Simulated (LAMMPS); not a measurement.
# Quenching a melt: 67P₂O₅–20BaO–13Al₂O₃ (mol %) glass

86 atoms are held at 4000 K as a melt and then, over the shaded 185 ps, cooled to 300 K at 20 K/ps at fixed volume, with the pair potential of Pedone and co-workers (2006) in LAMMPS; after 10 ps more at zero pressure the cell has 2.77 g/cm³. Dots are single snapshots, and so few atoms make the temperature jump about.

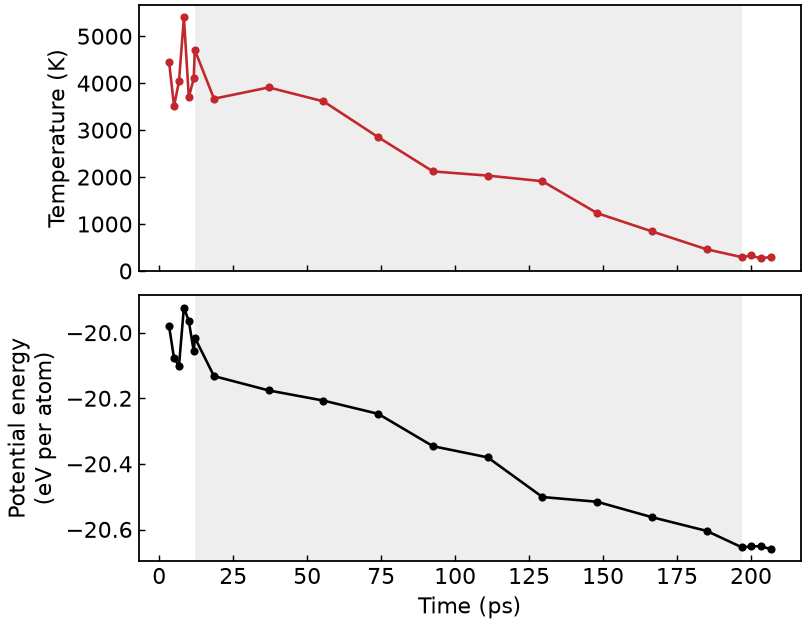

From the melt to the end the potential energy falls by 0.63 eV per atom. Atoms that swing about fixed places lose 3/2 k_B of it for each kelvin, 0.51 eV from the mean 4247 K of the melt to 303 K; the other 0.12 eV goes with the change of structure, and with the wider swings of a melt. 20 K/ps is 2 × 10¹³ K/s, many orders of magnitude faster than glass is made in practice.

Values given without a source come from calculations.

Measured cost: 43 s on 1 thread of Arm Neoverse V1, shared host (LAMMPS, preparing the cell, Ba3Al4P20O59, 86 atoms).
